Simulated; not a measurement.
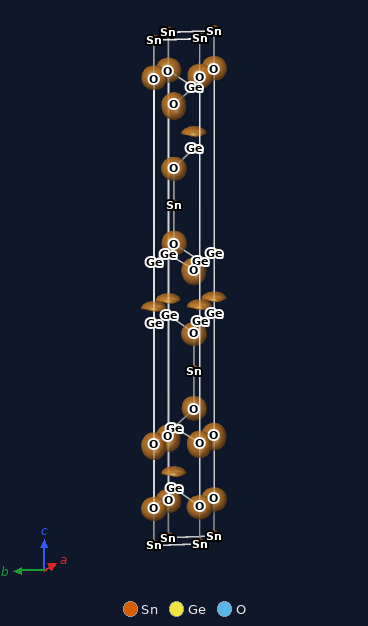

*SnGe2O3. Isosurface of the ELF at 0.7 (orange), seen at an oblique angle. Only the valence region is drawn (cores and ρ < 0.01 e/Å³ removed). Sticks mark near contacts.*

Space group Cm (the run itself found P1); a cell that goes back to a database of computed crystals (as listed there, or changed since), not necessarily the ambient phase; started from the CaSm2S3-164 prototype, which need not be the ambient phase; changed on purpose from its base cell (shaken).

Computed with DFT, PBEsol, plane waves, PAW.

Core electrons are frozen (PAW), and the valence fields are smoothed inside the atomic spheres.

The calculation's input:

```
crystal:
  lattice:
    - [3.1971158671, -0.0393571497, -0.0070577852]
    - [-1.6326422296, 2.8000726042, 0.000727731]
    - [-0.0205996557, -0.0094405882, 9.2348649026]
  atoms:
    - { symbol: Sn, position: [-0.0248142994, -0.092651631, 0.0127715976] }
    - { symbol: Ge, position: [0.3467097583, 0.7808319638, 0.6682503676] }
    - { symbol: Ge, position: [0.6276852623, 0.3809105795, 0.3493301538] }
    - { symbol: O, position: [0.3882517568, 0.6468128406, 0.2706912763] }
    - { symbol: O, position: [0.6137789009, 0.405368829, 0.7391369592] }
    - { symbol: O, position: [0.018732079, 0.0498449714, 0.5070384162] }
kpoints:
  mp_grid: { grid: [6, 6, 2] }
hamiltonian:
  xc: pbesol
scf:
  occupations: { method: fermi_dirac, width: 0.05 }
relax:
  f_tol: 0.01
  cell: {}
  max_steps: 120
output:
  write_density: true
  write_potential: true
  elf: true
  volumetric_format: npy
```

Launched as:

```sh
dft run input.yaml --threads 2 --pin off --max-ram 2211MiB --backend cpu --events-out ev --progress --plain --runs-dir out
```

Below, planes, directions and counts refer to the standardised cell (a = 3.04 Å, b = 3.04 Å, c = 33.42 Å, α = 89.92°, β = 90.00°, γ = 119.99°).

The fields are those of the run's last geometry, not of the input's.

Where are the electrons localised?

The surface consists of three lobes on Ge, pointing away from the bonds (lone pairs) and nine regions wrapped around O (the valence shell of each), counted in one cell of 18 atoms. Regions shared between cells count once. Profiles from the grid: Ge–O (1.97 Å): the ELF peaks at about 0.80 in the valence shell of O, 0.6 Å from its nucleus, and is about 0.45 at the midpoint. Sn–O (2.47 Å): the ELF is about 0.15 at the midpoint; no localised pair shows between them.

The PBEsol relaxation behind this (6 atoms in its input) took 3.9 min on 2 threads of Arm Neoverse V2, with a peak memory of 0.45 GiB. The host was shared, and the program was a development build.
